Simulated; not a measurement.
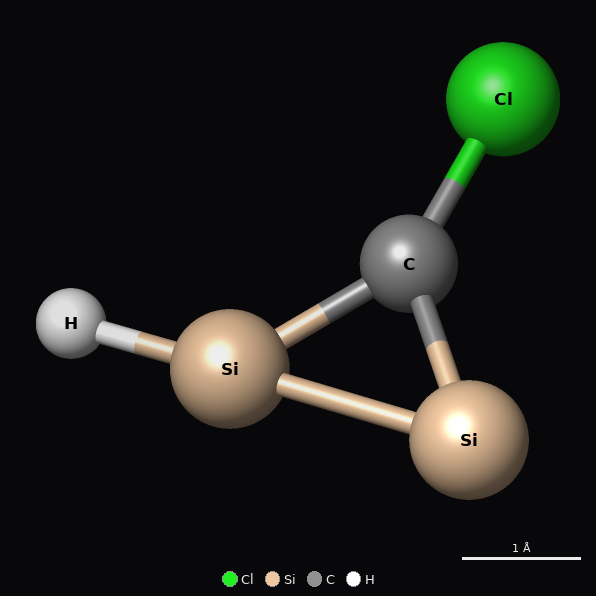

Every bond is drawn as one stick, whatever its order.

Computed geometry: PBE-D4/def2-SVP optimisation. No frequency run is at hand to confirm it as a minimum.

**What is the molecular formula?**

CHClSi₂, 5 atoms: 1 carbon, 1 hydrogen, 1 chlorine and 2 silicon.

**How many bonds of each kind are drawn?**

2 C–Si, 1 Si–Si, 1 C–Cl, 1 Si–H. Sticks follow a distance rule.

**Give the symmetry (Schoenflies symbol).**

Cs.

**How many atoms are distinct by symmetry?**

5: 1 Cl, 1 Si, 1 Si, 1 C, 1 H.

Timing: the calculation behind this (5 atoms in its input) needed 11 s on 2 threads of Arm Neoverse V1. The host was shared, and the program was a development build.
